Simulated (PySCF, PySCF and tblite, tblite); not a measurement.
# C₆H₉NO: a path driven as rotation about a bond, and NMR exchange

Aim: the barrier and rate of rotation about a bond in C₆H₉NO (`C=CC(=O)N(C)C=C`), and what it does to NMR lines.

Programs: PySCF 2.14.0 with density-fitted response routines of our own, and tblite 0.8.0. All values are computed, except where a source is named. Atoms count from 0 throughout.

## 1. The molecule as given

17 atoms, charge 0, multiplicity 1; geometry from: force field or distance geometry start.

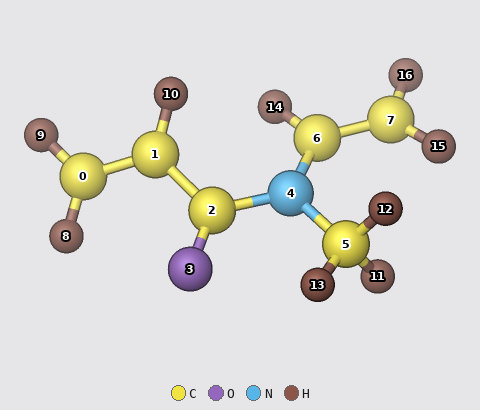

The starting geometry (carbon yellow, oxygen purple, nitrogen blue, hydrogen brown), atoms numbered.

## 2. GFN2-xTB relaxation, start minimum

What the job is given:

```
{"job": {"xc": "GFN2-xTB", "basis": "xTB", "kind": "relax"}, "charge": 0, "multiplicity": 1}
C      2.895900    -1.133900    -0.456000
C      1.766800    -0.739200     0.167200
C      0.989600     0.412700    -0.325800
O      1.557000     1.311100    -0.966700
N     -0.391100     0.444000    -0.018100
C     -1.098700     1.686000    -0.352400
C     -1.115200    -0.640800     0.442700
C     -2.411500    -0.639800     0.761700
H      3.233000    -0.635500    -1.357700
H      3.484000    -1.950900    -0.070700
H      1.459700    -1.224300     1.094300
H     -1.821400     1.488700    -1.146000
H     -1.611400     2.059400     0.553600
H     -0.411600     2.473900    -0.692000
H     -0.586300    -1.576300     0.551000
H     -3.055200     0.231300     0.695600
H     -2.890500    -1.554300     1.109200
```

Launch:

```console
> OMP_NUM_THREADS=1 python ens_run.py task.json out
```

One launch serves the whole session.

What it wrote:

```text
step      E/eV     max force
  0    -663.11154    1.937
  1    -663.17443    1.496
  2    -663.20216    0.427
  3    -663.21637    0.351
  4    -663.23109    0.419
  5    -663.23625    0.206
  6    -663.24137    0.200
  7    -663.24431    0.135
  8    -663.24553    0.075
  9    -663.24628    0.073
 10    -663.24708    0.097
 11    -663.24787    0.097
 12    -663.24860    0.060
 13    -663.24912    0.057
 14    -663.24943    0.055
 15    -663.24968    0.045
 16    -663.24987    0.030
 17    -663.25000    0.026
 18    -663.25011    0.027
 19    -663.25023    0.037
 20    -663.25042    0.040
 21    -663.25065    0.044
 22    -663.25091    0.046
 23    -663.25118    0.041
 24    -663.25147    0.052
 25    -663.25175    0.050
 26    -663.25204    0.047
 27    -663.25231    0.049
 28    -663.25257    0.039
 29    -663.25282    0.041
 30    -663.25305    0.040
 31    -663.25328    0.048
 32    -663.25355    0.052
 33    -663.25393    0.053
 34    -663.25435    0.050
 35    -663.25464    0.041
 36    -663.25480    0.033
 37    -663.25493    0.028
 38    -663.25508    0.037
 39    -663.25522    0.028
 40    -663.25531    0.018
 41    -663.25537    0.017
 42    -663.25541    0.018
 43    -663.25545    0.019
 44    -663.25549    0.017
 45    -663.25553    0.014
 46    -663.25557    0.016
 47    -663.25562    0.017
 48    -663.25567    0.018
 49    -663.25572    0.021
 50    -663.25577    0.015
 51    -663.25581    0.015
 52    -663.25584    0.014
 53    -663.25588    0.014
 54    -663.25593    0.017
 55    -663.25597    0.017
 56    -663.25601    0.015
 57    -663.25605    0.016
 58    -663.25609    0.017
 59    -663.25612    0.017
 60    -663.25616    0.013
 61    -663.25618    0.012
 62    -663.25622    0.016
 63    -663.25627    0.019
 64    -663.25635    0.022
 65    -663.25642    0.024
 66    -663.25647    0.024
 67    -663.25651    0.019
 68    -663.25654    0.012
 69    -663.25656    0.013
 70    -663.25658    0.010
 71    -663.25659    0.008
 72    -663.25660    0.009
 73    -663.25662    0.008
 74    -663.25663    0.009
 75    -663.25664    0.010
 76    -663.25665    0.010
 77    -663.25666    0.009
 78    -663.25667    0.009
 79    -663.25669    0.010
 80    -663.25670    0.008
 81    -663.25671    0.009
 82    -663.25672    0.009
 83    -663.25673    0.009
 84    -663.25674    0.009
 85    -663.25675    0.009
 86    -663.25677    0.010
 87    -663.25679    0.009
 88    -663.25681    0.012
 89    -663.25682    0.011
 90    -663.25684    0.007
 91    -663.25684    0.007
 92    -663.25685    0.007
 93    -663.25686    0.008
 94    -663.25687    0.008
 95    -663.25689    0.008
 96    -663.25690    0.009
 97    -663.25692    0.010
 98    -663.25694    0.010
 99    -663.25697    0.011
100    -663.25699    0.013
101    -663.25702    0.012
102    -663.25705    0.012
103    -663.25707    0.010
104    -663.25709    0.007
105    -663.25710    0.006
106    -663.25711    0.006
107    -663.25712    0.007
108    -663.25713    0.008
109    -663.25713    0.005
110    -663.25714    0.004
111    -663.25714    0.004
112    -663.25714    0.004
113    -663.25714    0.004
114    -663.25715    0.004
115    -663.25715    0.004
116    -663.25716    0.006
117    -663.25716    0.008
118    -663.25717    0.009
119    -663.25719    0.009
120    -663.25721    0.008
121    -663.25722    0.008
122    -663.25723    0.008
123    -663.25723    0.004
124    -663.25724    0.004
125    -663.25724    0.003
126    -663.25724    0.004
127    -663.25724    0.004
128    -663.25725    0.004
129    -663.25725    0.005
130    -663.25725    0.003
131    -663.25725    0.004
132    -663.25726    0.003
133    -663.25726    0.004
134    -663.25726    0.003
135    -663.25726    0.003
```

Relaxing gained 0.146 eV and moved the atoms by 0.14 Å on average (rms).

## 3. Relaxed scan, rotation

What the job is given:

```
{"job": {"xc": "GFN2-xTB", "basis": "xTB", "coordinate": [["t", [0, 1, 2, 3], 0.25], ["t", [0, 1, 2, 4], 0.25], ["t", [10, 1, 2, 3], 0.25], ["t", [10, 1, 2, 4], 0.25]], "kind": "drive"}, "charge": 0, "multiplicity": 1}
C      2.764297    -1.196288    -0.456105
C      1.763266    -0.683183     0.240501
C      0.994331     0.487925    -0.259628
O      1.541787     1.421082    -0.816041
N     -0.359287     0.483907    -0.026276
C     -1.107269     1.681381    -0.345863
C     -1.051205    -0.635661     0.404953
C     -2.344760    -0.678169     0.700751
H      3.007291    -0.813267    -1.433325
H      3.364768    -2.009969    -0.085771
H      1.519246    -1.044272     1.230020
H     -1.891724     1.457437    -1.070059
H     -1.554875     2.100331     0.556942
H     -0.411488     2.401280    -0.773639
H     -0.453370    -1.533335     0.460983
H     -2.994033     0.176137     0.651426
H     -2.793974    -1.603307     1.011221
```

What it wrote:

```text
point  coordinate     E/eV
  0     63.400     -663.24993
  1     78.300     -663.23117
  2     93.400     -663.21800
  3    108.700     -663.23433
  4    123.600     -663.25079
  5    138.500     -663.25252
  6    153.400     -663.24569
  7    168.400     -663.23601
  8    183.500     -663.23627
  9    198.600     -663.23675
 10    213.500     -663.24517
 11    228.300     -663.23387
```

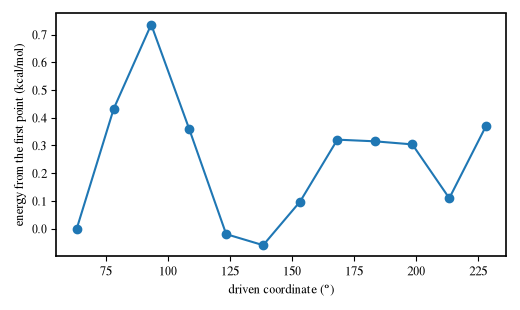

Energy along the scan.

## 4. Nudged elastic band, leg 1

The job, as its differences from that of step 3:

```diff
@@ -1,2 +1,2 @@
-{"job": {"xc": "GFN2-xTB", "basis": "xTB", "coordinate": [["t", [0, 1, 2, 3], 0.25], ["t", [0, 1, 2, 4], 0.25], ["t", [10, 1, 2, 3], 0.25], ["t", [10, 1, 2, 4], 0.25]], "kind": "drive"}, "charge": 0, "multiplicity": 1}
+{"job": {"xc": "GFN2-xTB", "basis": "xTB", "kind": "neb"}, "charge": 0, "multiplicity": 1}
 C      2.764297    -1.196288    -0.456105
```

What it wrote:

```text
image   E - E0 / eV
  0       0.0000
  1       0.0121
  2       0.0387
  3       0.0441
  4       0.0243
  5       0.0061
  6       0.0000
```

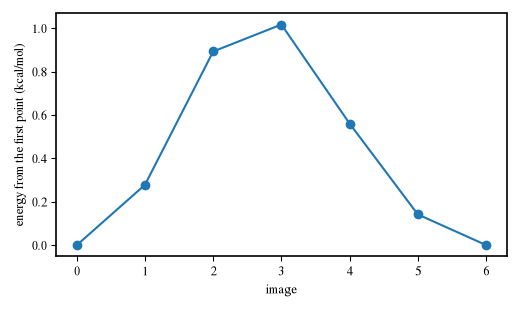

Energy along the band.

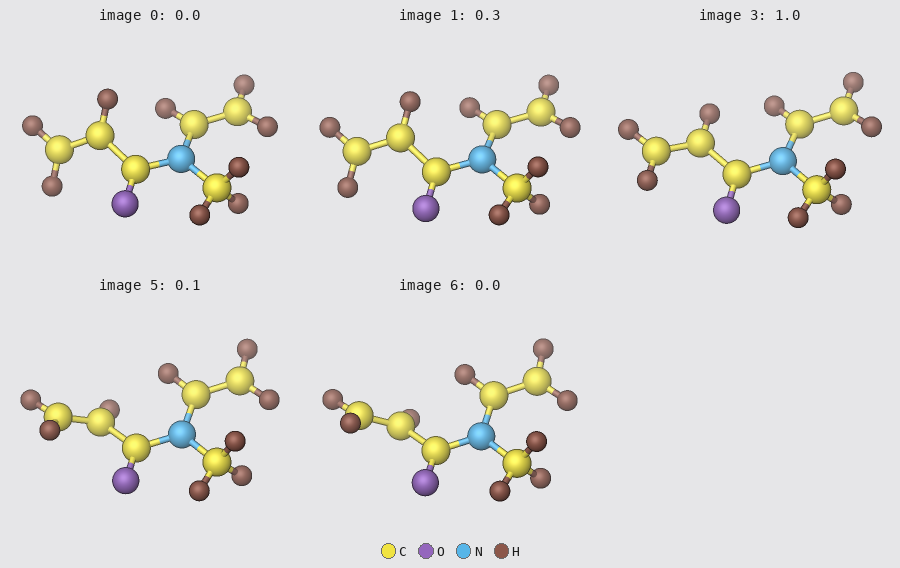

Images along the band, with energies in kcal/mol.

## 5. Saddle search, leg 1

What the job is given:

```
{"job": {"xc": "GFN2-xTB", "basis": "xTB", "kind": "saddle"}, "charge": 0, "multiplicity": 1}
C      3.003737    -0.939594    -0.261371
C      1.689164    -0.934578    -0.091558
C      0.910000     0.260648    -0.495704
O      1.433792     1.158890    -1.132695
N     -0.406991     0.364726    -0.102724
C     -1.073595     1.622764    -0.376982
C     -1.162822    -0.635334     0.483946
C     -2.418692    -0.515348     0.900368
H      3.494500    -0.084807    -0.697794
H      3.620259    -1.773869     0.026405
H      1.193753    -1.782452     0.351694
H     -1.930543     1.461466    -1.032003
H     -1.408519     2.081504     0.554524
H     -0.359136     2.279555    -0.869443
H     -0.676753    -1.592896     0.572753
H     -2.983089     0.397020     0.855707
H     -2.925064    -1.367696     1.314877
```

What it wrote:

```text
step      E/eV     max force
  0    -663.21314   0.0426
  1    -663.21778   0.0998
  2    -663.21538   0.0318
  3    -663.21772   0.0427
  4    -663.21927   0.0580
  5    -663.22017   0.0564
  6    -663.22065   0.0223
  7    -663.22074   0.0128
  8    -663.22077   0.0065
  9    -663.22078   0.0022
lowest wavenumbers (cm-1): -109.5 49.1 84.6 218.8 223.5 267.5
```

Point group Cs; 1 imaginary mode, 110i cm⁻¹, carried by C1, H10, H8, C6. Steps downhill from it reached both ends.

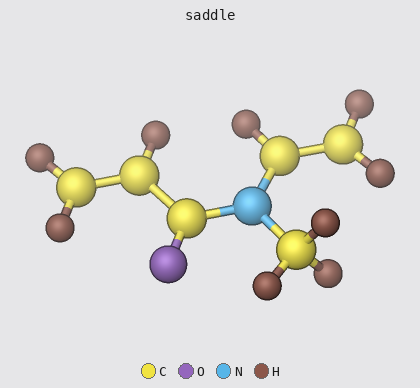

The saddle point.

## 6. Nudged elastic band, leg 2

What the job is given:

```
{"job": {"xc": "GFN2-xTB", "basis": "xTB", "kind": "neb"}, "charge": 0, "multiplicity": 1}
C      2.857701    -1.036362    -0.061673
C      1.586670    -0.964747    -0.421908
C      0.905229     0.345667    -0.601282
O      1.459854     1.286002    -1.137892
N     -0.395543     0.429334    -0.168295
C     -1.140871     1.630214    -0.481156
C     -0.991059    -0.533594     0.629309
C     -2.258861    -0.534628     1.023173
H      3.415350    -0.144034     0.169554
H      3.379135    -1.974897     0.022613
H      1.020051    -1.850236    -0.675144
H     -1.990505     1.392587    -1.123474
H     -1.498976     2.104080     0.433704
H     -0.469352     2.308856    -1.004345
H     -0.320703    -1.313774     0.958643
H     -2.969650     0.219469     0.740409
H     -2.623044    -1.320924     1.658100
```

What it wrote:

```text
image   E - E0 / eV
  0       0.0000
  1       0.0085
  2       0.0185
  3       0.0265
  4       0.0219
  5       0.0207
  6       0.0109
```

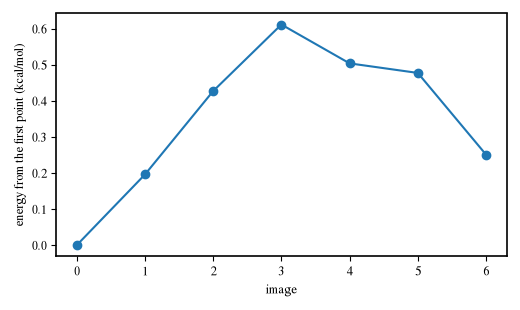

Energy along the band.

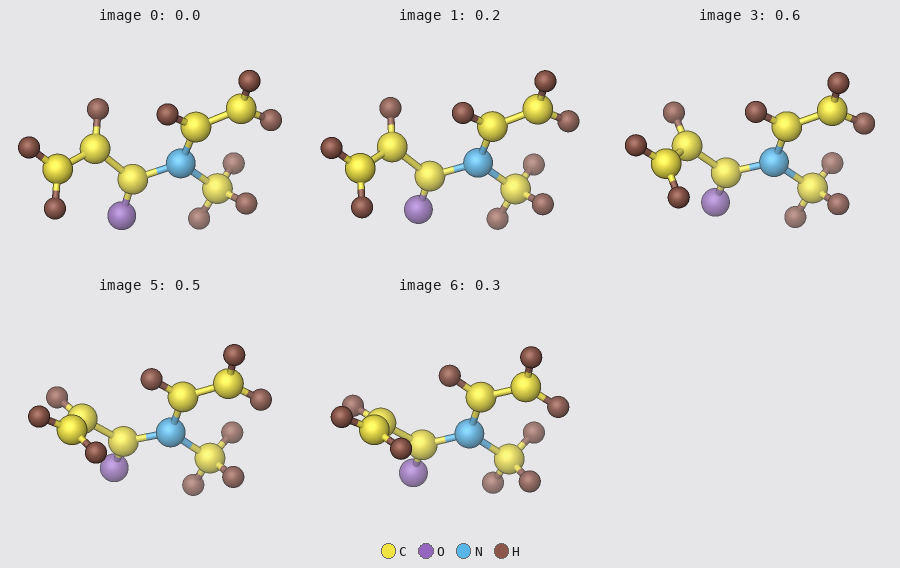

Images along the band, with energies in kcal/mol.

## 7. Saddle search, leg 2

What the job is given:

```
{"job": {"xc": "GFN2-xTB", "basis": "xTB", "kind": "saddle"}, "charge": 0, "multiplicity": 1}
C      2.563074    -1.046873     0.248997
C      1.608903    -0.959339    -0.659582
C      0.835843     0.295504    -0.911219
O      1.243897     1.134380    -1.689452
N     -0.346815     0.442166    -0.238237
C     -1.107210     1.654569    -0.452159
C     -0.863714    -0.535679     0.597022
C     -2.069879    -0.520897     1.150222
H      2.775379    -0.233985     0.924515
H      3.167749    -1.931918     0.358484
H      1.412006    -1.764476    -1.356045
H     -2.023956     1.443336    -1.005318
H     -1.357484     2.109800     0.506794
H     -0.486944     2.336521    -1.031861
H     -0.184780    -1.357229     0.777582
H     -2.788397     0.262194     0.991004
H     -2.377671    -1.328074     1.789252
```

What it wrote:

```text
step      E/eV     max force
  0    -663.23070   0.0301
  1    -663.23530   0.0953
  2    -663.23284   0.0234
  3    -663.23505   0.0348
  4    -663.23665   0.0574
  5    -663.23701   0.0750
  6    -663.23736   0.0304
  7    -663.23747   0.0218
  8    -663.23746   0.0122
  9    -663.23743   0.0108
 10    -663.23743   0.0000
lowest wavenumbers (cm-1): -54.9 88.1 117.5 204.8 212.2 245.7
```

Point group C1; 1 imaginary mode, 55i cm⁻¹, carried by C0, H8, H10, O3. Steps downhill from it reached both ends.

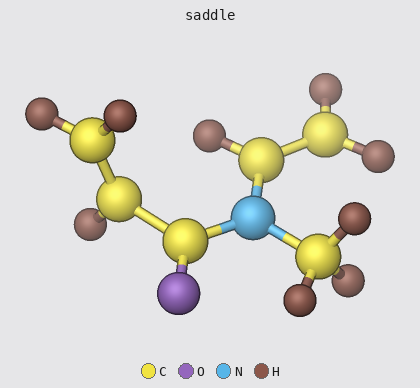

The saddle point.

## 8. Shieldings, start: PBE0/pcSseg-1

What the job is given:

```
{"job": {"kind": "nmr", "xc": "PBE0", "basis": "pcSseg-1", "pop": false}, "charge": 0, "multiplicity": 1}
C      2.764297    -1.196288    -0.456105
C      1.763266    -0.683183     0.240501
C      0.994331     0.487925    -0.259628
O      1.541787     1.421082    -0.816041
N     -0.359287     0.483907    -0.026276
C     -1.107269     1.681381    -0.345863
C     -1.051205    -0.635661     0.404953
C     -2.344760    -0.678169     0.700751
H      3.007291    -0.813267    -1.433325
H      3.364768    -2.009969    -0.085771
H      1.519246    -1.044272     1.230020
H     -1.891724     1.457437    -1.070059
H     -1.554875     2.100331     0.556942
H     -0.411488     2.401280    -0.773639
H     -0.453370    -1.533335     0.460983
H     -2.994033     0.176137     0.651426
H     -2.793974    -1.603307     1.011221
```

What it wrote:

```text
coarse grid: 14248 points
cycle   1  E = -363.3085597689  dE =  1.290e+00  |g| = 8.857e-01  |ddm| = 3.687e+00
cycle   2  E = -362.7153917182  dE =  5.932e-01  |g| = 1.940e+00  |ddm| = 2.464e+00
cycle   3  E = -363.4599258919  dE = -7.445e-01  |g| = 1.935e-01  |ddm| = 1.920e+00
cycle   4  E = -363.4680814683  dE = -8.156e-03  |g| = 7.614e-02  |ddm| = 2.200e-01
cycle   5  E = -363.4693166058  dE = -1.235e-03  |g| = 2.108e-02  |ddm| = 6.635e-02
cycle   6  E = -363.4694196958  dE = -1.031e-04  |g| = 5.961e-03  |ddm| = 2.268e-02
cycle   7  E = -363.4694268416  dE = -7.146e-06  |g| = 2.389e-03  |ddm| = 6.004e-03
final grid: 137800 points
cycle   8  E = -363.5270513236  dE = -2.889e-05  |g| = 1.370e-02  |ddm| = 3.437e-02
cycle   9  E = -363.5269416467  dE =  1.097e-04  |g| = 2.725e-02  |ddm| = 3.090e-02
cycle  10  E = -363.5270899671  dE = -1.483e-04  |g| = 2.835e-03  |ddm| = 2.188e-02
cycle  11  E = -363.5270916825  dE = -1.715e-06  |g| = 2.389e-04  |ddm| = 2.028e-03
cycle  12  E = -363.5270916927  dE = -1.014e-08  |g| = 1.352e-04  |ddm| = 3.853e-04
cycle  13  E = -363.5270916968  dE = -4.157e-09  |g| = 4.008e-05  |ddm| = 1.622e-04
cycle  14  E = -363.5270916972  dE = -3.546e-10  |g| = 1.685e-05  |ddm| = 4.316e-05
converged SCF energy = -363.5270916972

GIAO shielding tensors (ppm)
atom      isotropic    diamagn.    paramagn.     s11        s22        s33       span
  0 C       50.283     252.105    -201.822    -70.437     49.102    172.185    242.622
  1 C       47.451     260.186    -212.735    -71.926     60.868    153.412    225.338
  2 C       16.554     246.875    -230.321    -72.558     34.743     87.476    160.035
  3 O     -112.740     401.003    -513.743   -458.729   -201.617    322.126    780.855
  4 N      103.226     335.683    -232.458     14.388    128.454    166.836    152.448
  5 C      157.892     246.748     -88.856    131.269    160.691    181.718     50.450
  6 C       45.599     255.013    -209.414    -61.493     62.052    136.238    197.730
  7 C       92.063     255.447    -163.384      7.403     96.032    172.754    165.351
  8 H       25.186      30.423      -5.237     21.104     25.018     29.436      8.332
  9 H       25.686      28.181      -2.496     22.616     25.596     28.845      6.229
 10 H       24.965      32.815      -7.850     21.830     23.775     29.288      7.458
 11 H       29.456      30.766      -1.310     25.700     27.013     35.654      9.955
 12 H       29.246      30.470      -1.224     25.022     26.824     35.893     10.871
 13 H       26.562      30.824      -4.262     20.915     27.814     30.956     10.041
 14 H       24.660      33.891      -9.231     20.865     23.344     29.772      8.908
 15 H       27.311      32.093      -4.783     24.781     25.287     31.864      7.083
 16 H       27.298      29.838      -2.540     25.226     26.127     30.541      5.315
```

It took 15 s on 1 thread of AMD EPYC 9R45, shared host; peak memory 0.84 GiB.

Key values: HOMO -6.63 eV, LUMO -1.11 eV; dipole 2.49 D.

## 9. Shieldings, saddle of leg 1: PBE0/pcSseg-1

What the job is given:

```
{"job": {"kind": "nmr", "xc": "PBE0", "basis": "pcSseg-1", "pop": false}, "charge": 0, "multiplicity": 1}
C      2.991178    -0.985478    -0.358983
C      1.701509    -0.919046    -0.056818
C      0.942803     0.314871    -0.374192
O      1.494778     1.261669    -0.909645
N     -0.397007     0.383350    -0.057867
C     -1.084961     1.615183    -0.393043
C     -1.146555    -0.609630     0.548462
C     -2.438375    -0.530842     0.849456
H      3.478267    -0.147599    -0.830527
H      3.587904    -1.856714    -0.150688
H      1.210671    -1.753972     0.414349
H     -1.898759     1.414154    -1.091008
H     -1.484754     2.080816     0.508738
H     -0.364433     2.284759    -0.858480
H     -0.614573    -1.515383     0.787412
H     -3.051763     0.327851     0.651292
H     -2.925929    -1.363988     1.321542
```

What it wrote:

```text
coarse grid: 14248 points
cycle   1  E = -363.3060933936  dE =  1.294e+00  |g| = 8.964e-01  |ddm| = 3.713e+00
cycle   2  E = -362.6788664876  dE =  6.272e-01  |g| = 1.983e+00  |ddm| = 2.610e+00
cycle   3  E = -363.4612069141  dE = -7.823e-01  |g| = 1.933e-01  |ddm| = 2.052e+00
cycle   4  E = -363.4692240118  dE = -8.017e-03  |g| = 7.979e-02  |ddm| = 2.209e-01
cycle   5  E = -363.4705932788  dE = -1.369e-03  |g| = 2.167e-02  |ddm| = 6.833e-02
cycle   6  E = -363.4707045005  dE = -1.112e-04  |g| = 6.249e-03  |ddm| = 2.292e-02
cycle   7  E = -363.4707125510  dE = -8.050e-06  |g| = 2.456e-03  |ddm| = 6.262e-03
final grid: 137800 points
cycle   8  E = -363.5282192289  dE = -2.748e-05  |g| = 1.361e-02  |ddm| = 3.665e-02
cycle   9  E = -363.5281092130  dE =  1.100e-04  |g| = 2.722e-02  |ddm| = 3.132e-02
cycle  10  E = -363.5282575556  dE = -1.483e-04  |g| = 2.829e-03  |ddm| = 2.220e-02
cycle  11  E = -363.5282592678  dE = -1.712e-06  |g| = 2.474e-04  |ddm| = 2.036e-03
cycle  12  E = -363.5282592771  dE = -9.333e-09  |g| = 1.596e-04  |ddm| = 4.189e-04
cycle  13  E = -363.5282592832  dE = -6.053e-09  |g| = 4.606e-05  |ddm| = 1.785e-04
cycle  14  E = -363.5282592837  dE = -4.925e-10  |g| = 1.528e-05  |ddm| = 4.527e-05
converged SCF energy = -363.5282592837

GIAO shielding tensors (ppm)
atom      isotropic    diamagn.    paramagn.     s11        s22        s33       span
  0 C       44.488     250.875    -206.387    -79.194     37.279    175.379    254.573
  1 C       58.660     259.233    -200.573    -62.647     74.207    164.420    227.067
  2 C       21.345     246.488    -225.143    -67.185     41.260     89.961    157.146
  3 O      -78.755     401.315    -480.070   -404.897   -188.583    357.215    762.111
  4 N      102.772     335.303    -232.531     17.541    123.838    166.937    149.396
  5 C      157.732     247.101     -89.369    131.452    161.149    180.595     49.143
  6 C       48.523     254.019    -205.496    -58.640     63.041    141.169    199.808
  7 C       91.778     255.017    -163.239      8.624     94.979    171.731    163.107
  8 H       24.463      30.496      -6.033     21.388     23.068     28.934      7.546
  9 H       25.375      27.908      -2.533     22.560     25.102     28.464      5.904
 10 H       24.848      33.935      -9.086     21.523     22.430     30.592      9.069
 11 H       29.340      30.830      -1.490     25.403     26.888     35.729     10.326
 12 H       29.339      30.830      -1.491     25.403     26.882     35.732     10.329
 13 H       26.214      31.036      -4.822     20.017     27.764     30.860     10.843
 14 H       24.365      33.813      -9.447     20.016     23.728     29.353      9.336
 15 H       27.275      32.015      -4.740     24.626     25.345     31.854      7.228
 16 H       27.317      29.494      -2.176     25.201     26.248     30.503      5.302
```

Run time: 19 s. Hardware: 1 thread of AMD EPYC 9R45, shared host; peak memory 0.83 GiB.

In short: HOMO -6.64 eV, LUMO -1.34 eV; dipole 2.34 D.

Orbitals, density, ELF and potential are computed afterwards from the orbital file.

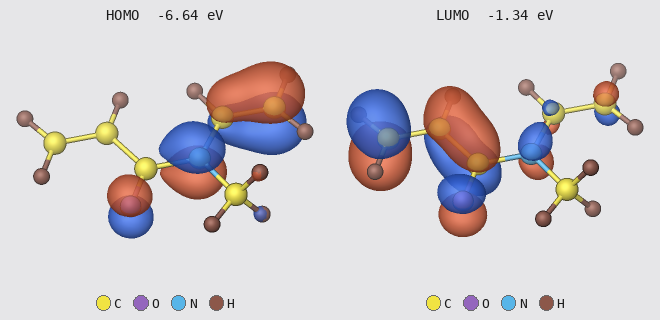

PBE0/pcSseg-1 orbitals near the gap, drawn at the value that encloses 70 % of each; the two colours are the two signs.

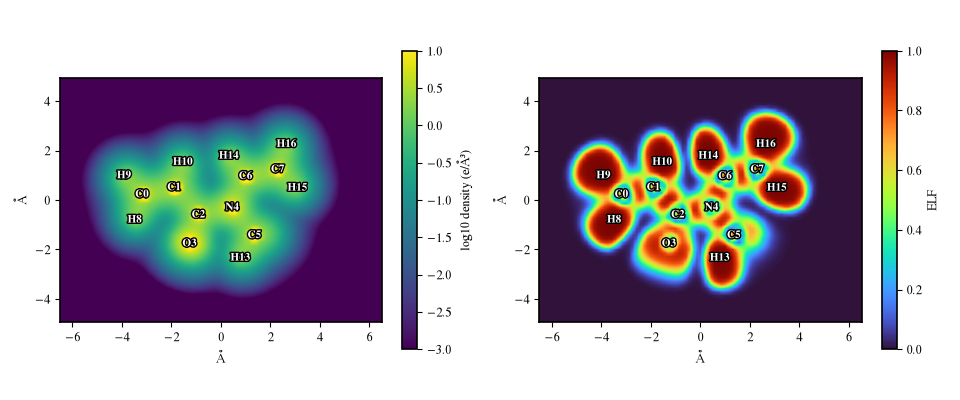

Density (left) and ELF (right) in a plane through or near 15 of the atoms.

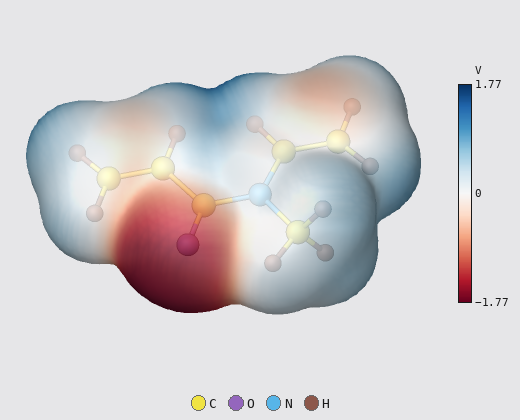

The potential that a unit positive charge feels on the 0.002 e/bohr³ surface, from -1.77 V near O3 to 1.32 V near H14.

[end of part 1 of 2]
